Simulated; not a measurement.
## Electronic structure of CH₃NO₂Si in real space

Input file:

```
crystal:
  periodic: [false, false, false]
  atoms:
    - { symbol: "N", position_ang: [2.7757, 0.4014, -0.4842] }
    - { symbol: C, position_ang: [1.6773, 0.1974, -0.1632] }
    - { symbol: Si, position_ang: [-0.1241, -0.0886, 0.3381] }
    - { symbol: O, position_ang: [-0.6486, -1.6513, 0.1393] }
    - { symbol: O, position_ang: [-1.195, 0.8662, -0.504] }
    - { symbol: H, position_ang: [-0.2999, 0.2609, 1.7652] }
    - { symbol: H, position_ang: [-1.1183, -1.8081, -0.6943] }
    - { symbol: H, position_ang: [-1.0672, 1.8221, -0.3969] }
basis:
  gaussian:
    orbitals: cc-pVDZ
hamiltonian:
  xc: r2scan
output:
  orbitals: {}
  forces: true
```

Launched as:

```sh
python run_methods.py
```

Not at a stationary point (largest force 1.2 eV/Å).

All numbers below come from SCF r2SCAN, Gaussian basis.

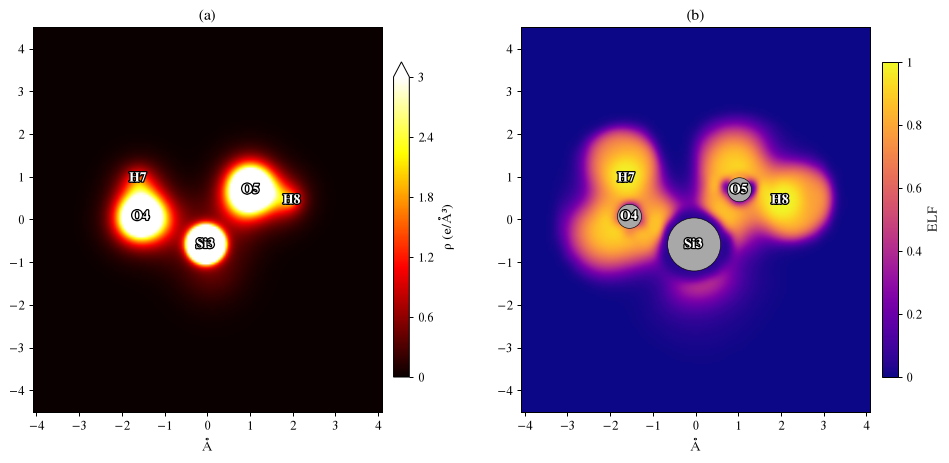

Figure 1. (a) total electron density; (b) ELF on the plane of atoms Si3, O5 and H8. Grey discs cover the atomic cores in the ELF map.

**Read the bonding off the picture.**

Atoms in the plane: Si, O and H.
Si–O (1.66 Å): the density is about 1 e/Å³ at the midpoint; the ELF peaks at about 0.85 between the atoms; a shared but strongly polarised pair.
O–H (0.97 Å): ρ is about 3.6 e/Å³ halfway; the ELF climbs to about 1 towards the hydrogen, as it does in any bond to H; an ordinary covalent bond to hydrogen.
The ELF also peaks beside O4 and O5, away from the bonds: lone-pair regions.

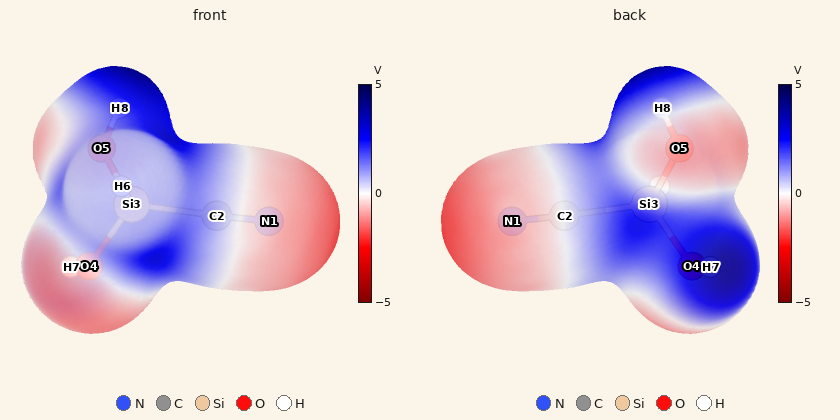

Figure 2. The electrostatic potential painted on the density surface at 0.004 e/bohr³, seen from the front and from behind; the colour scale runs from red (negative) to blue (positive).

**Where is the surface potential most negative and most positive?**

The most negative region (about −1.8 V) lies over N1, the most positive (about +3.9 V) over H7 and H8. N1 is a likely acceptor of a hydrogen bond.

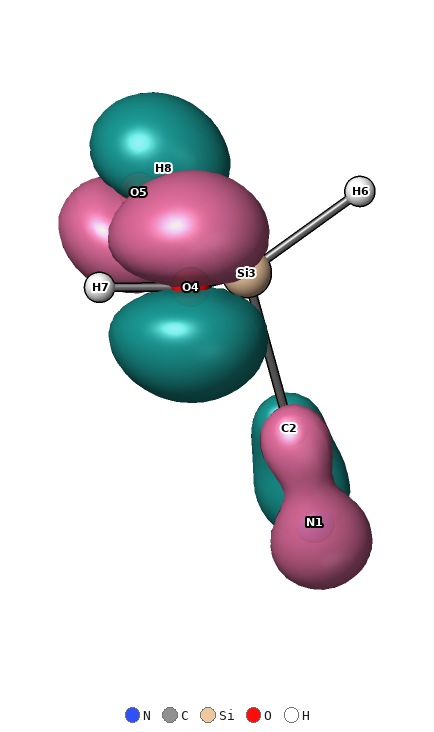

Figure 3. The HOMO−1 at ±0.15 Å⁻³ᐟ² (teal and pink are the two phases), seen at an oblique angle.

**Where does this orbital lie, and at what energy?**

Its weight (Hirshfeld) is mainly on O4 (about 45 %), O5 (about 25 %) and N1 (about 10 %); largely a combination of lone pairs on O4, O5 and N1. Its energy is −8.33 eV.

Cost: the run behind this (8 atoms in its input) needed 5.7 s of wall time on one thread of Arm Neoverse V1. The host was shared, so the time is rough. The program was a development build.
